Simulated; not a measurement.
# Frequency calculation, with input and output: SiH2Br2

SiH2Br2, computed with HF/6-31G*, RHF.

The geometry was optimised with HF/6-31G*. Figures and captions count atoms from 1; the log counts them from 0 in places.

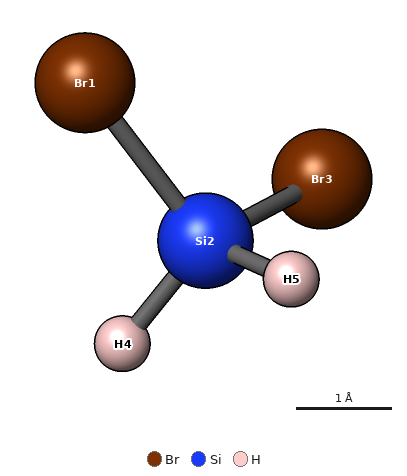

Figure 1. The input geometry (ball-and-stick view, seen at a tilt; atoms are numbered from 1 in the order of the input). Bond lengths as drawn: Br–Si 2.22 Å and H–Si 1.46 Å.

**Input**
```yaml
crystal:
  periodic: [false, false, false]
  atoms:
    - {symbol: Br, position_ang: [-1.675845, -1.251759, 0.368505]}
    - {symbol: Si, position_ang: [0.162399, -0.047414, 0.056069]}
    - {symbol: Br, position_ang: [-0.288184, 1.825525, -1.046816]}
    - {symbol: H, position_ang: [1.097311, -0.836514, -0.742803]}
    - {symbol: H, position_ang: [0.704310, 0.310153, 1.365044]}
basis:
  gaussian:
    orbitals: "6-31G*"
hamiltonian:
  xc: hf
phonons:
  temperatures: {t_min: 298.15, t_max: 298.15, t_step: 1}
```

Machine: 1 thread of Arm Neoverse V1, 24 GiB of memory available, shared host.

Command:
```bash
dft run in.yaml --threads 1 --pin off --max-ram 3480MiB --events-out events.jsonl --progress --plain --runs-dir runs
```

**What the program printed**
```
Functional definition: HF
  name "HF"
  exchange = exact_x
  correlation = 0
939 factors; integrals over basis functions are off by at most 5.3e-4 eV
mean field evaluation 1: about -147876.0776 eV, gradient 1.6e1 eV
mean field evaluation 2: about -147876.1085 eV, gradient 1.6e1 eV
mean field evaluation 4: about -147877.1006 eV, gradient 1.7e0 eV
mean field evaluation 8: about -147877.1145 eV, gradient 1.1e-1 eV
mean field -147877.11463502 eV, -5434.3837281287 hartree, gradient 9.8e-6 eV, S^2 0.000000; 0 other end points of the search recorded, 0 dependent functions left out
the calculation of the forces begins
reference -147877.11463502 eV, -5434.3837281287 hartree; 43, 43 occupied and 50, 50 virtual orbitals, 939 factors
these checks for a lower state are left out or cut short: stability, starts, cluster_reference, orbital_swaps, neighbouring_geometries, increment
939 factors; integrals over basis functions are off by at most 5.3e-4 eV
mean field evaluation 16: about -147877.1146 eV, gradient 1.1e-5 eV
mean field -147877.11461670 eV, -5434.3837274552 hartree, gradient 1.5e-6 eV, S^2 0.000000; 0 other end points of the search recorded, 0 dependent functions left out
[... from here on the field's lines of each further geometry are left out, up to the last ...]
the calculation of the forces begins
reference -147877.11460893 eV, -5434.3837271698 hartree; 43, 43 occupied and 50, 50 virtual orbitals, 939 factors
these checks for a lower state are left out or cut short: stability, starts, cluster_reference, orbital_swaps, neighbouring_geometries, increment
939 factors; integrals over basis functions are off by at most 5.3e-4 eV
mean field -147877.11460859 eV, -5434.3837271574 hartree, gradient 9.3e-7 eV, S^2 0.000000; 0 other end points of the search recorded, 0 dependent functions left out
the calculation of the forces begins
reference -147877.11460859 eV, -5434.3837271574 hartree; 43, 43 occupied and 50, 50 virtual orbitals, 939 factors
Total energy: -147877.11463502 eV, -5434.3837281287 hartree
Atom 0 at    -1.675845    -1.251759     0.368505 Å, force    -0.000307    -0.000006    -0.000054 eV/Å
Atom 1 at     0.162399    -0.047414     0.056069 Å, force    -0.000087    -0.000141     0.000061 eV/Å
Atom 2 at    -0.288184     1.825525    -1.046816 Å, force     0.000051    -0.000230     0.000135 eV/Å
Atom 3 at     1.097311    -0.836514    -0.742803 Å, force     0.000144     0.000268     0.000076 eV/Å
Atom 4 at     0.704310     0.310153     1.365044 Å, force     0.000198     0.000109    -0.000217 eV/Å
Dipole moment:     0.335261    -0.097887     0.115758 e Å
Vibrations: 128.41 417.09 490.63 601.98 759.50 936.77 1033.79 2459.00 2473.02 cm⁻¹, zero-point energy 0.576538 eV
```

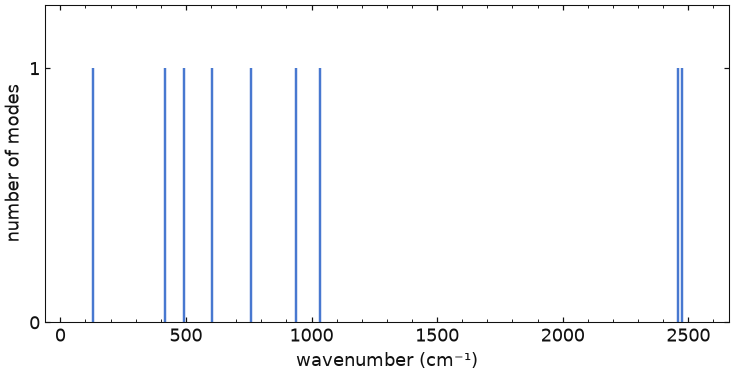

Figure 2. Harmonic vibrational wavenumbers from the force constants; neighbouring modes closer than 11 cm⁻¹ are counted in one stick. 9 modes from 128 to 2473 cm⁻¹, none imaginary.

**Results in brief**

```json
{"quantity": "outcome", "value": "converged"}
{"quantity": "total energy", "value": "−5434.383728 hartree"}
{"quantity": "basis functions", "value": "93"}
{"quantity": "largest force", "value": "0.000 eV/Å"}
{"quantity": "zero-point energy", "value": "0.021187 hartree"}
{"quantity": "dipole moment", "value": "1.77 D"}
{"quantity": "wavenumbers, lowest and highest", "value": "128 and 2473 cm⁻¹"}
{"quantity": "wall time", "value": "53 s"}
{"quantity": "peak memory", "value": "0.2 GiB"}
```
